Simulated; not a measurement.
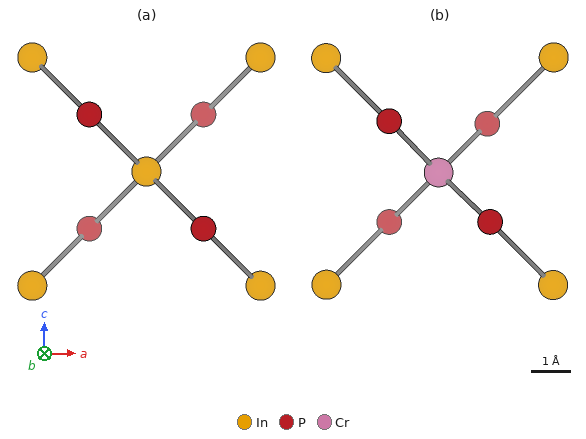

Left: perfect InP. Right: the same region with one point defect, after relaxing the atoms in a supercell of 64 sites. The picture is a ball-and-stick view of the atoms within 4.6 Å of one point, in a slice 4.2 Å thick across the line of sight, seen along the b axis.

These are results of an electronic-structure code, DFT, PBEsol, PAW, plane waves, not measurements. (plane-wave cutoff 420 eV; k-point mesh 1 × 1 × 1; mesh shifted by (0.25, 0.25, 0.25); no spin polarisation) Fermi-Dirac smearing of 0.01 eV. A uniform background neutralises the charged cell. The axes drawn are those of the host's conventional cell.

Question: What kind of defect was made?

Answer: An indium atom is replaced by chromium.

The charge state of the cell is +3.

Question: How does the lattice respond?

Answer: In the host the In atom has 4 P at 2.55 Å; the Cr atom ends with 4 P at 2.17 to 2.24 Å. Of the host's atoms, a phosphorus atom moves furthest from its site, by 0.41 Å.

Limits of the set-up: an element that often carries a moment was run without spin polarisation; the cell is charged, on a uniform background, and energies carry no finite-size correction.

Timing: the PBEsol relaxation behind this (64 atoms in its input) took 4.8 s of wall time on one NVIDIA GB200 GPU, with 8 threads of Arm Neoverse V2. Launch command: `dft run in.yaml --threads 8 --pin off --max-ram 118750MiB --runs-dir r --events-out ev --progress --plain --backend cuda --devices 0, --max-vram 170GiB`. The machine was shared, so the time is rough. The program was a development build.
